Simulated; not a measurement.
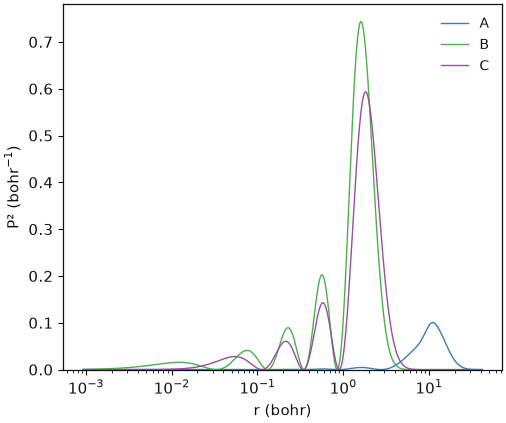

System: atomic xenon (Xe), configuration [Kr] 4d9.75 5s2 5p6 6p0.25 (4d3/2: 4, 4d5/2: 5.75, 6p1/2: 0.25). Computed with the in-house radial solver: Dirac Kohn-Sham, AM05, spin-unpolarised, spherical densities, finite nucleus.

```
Z 54
configuration [Kr] 4d9.75 5s2 5p6 6p0.25
relativity Dirac
functional am05,am05
spin unpolarised
j_filling energy
nucleus finite rms 4.7859 fm
c 137.035999084
```

The run was one of a batch (task.json lists them), launched with:
```bash
python run_ks.py task.json out
```

The plot shows the radial probability densities P² (large components) of 5p1/2, 5s and 6p1/2.

Which curve belongs to which orbital?

Answer. A is 6p1/2; B is 5s; C is 5p1/2. 5s: outer maximum at 1.61 bohr, ⟨r⟩ = 1.84 bohr, 4 nodes, eigenvalue −21.8 eV; 5p1/2: outer maximum at 1.83 bohr, ⟨r⟩ = 2.17 bohr, 3 nodes, eigenvalue −10.9 eV; 6p1/2: outer maximum at 11.0 bohr, ⟨r⟩ = 12.5 bohr, 4 nodes, eigenvalue −0.521 eV.

Time and hardware: the run behind this took 0.74 s (wall time) on one thread of Intel Xeon Platinum 8259CL. The host was shared with other jobs, which can slow a run.
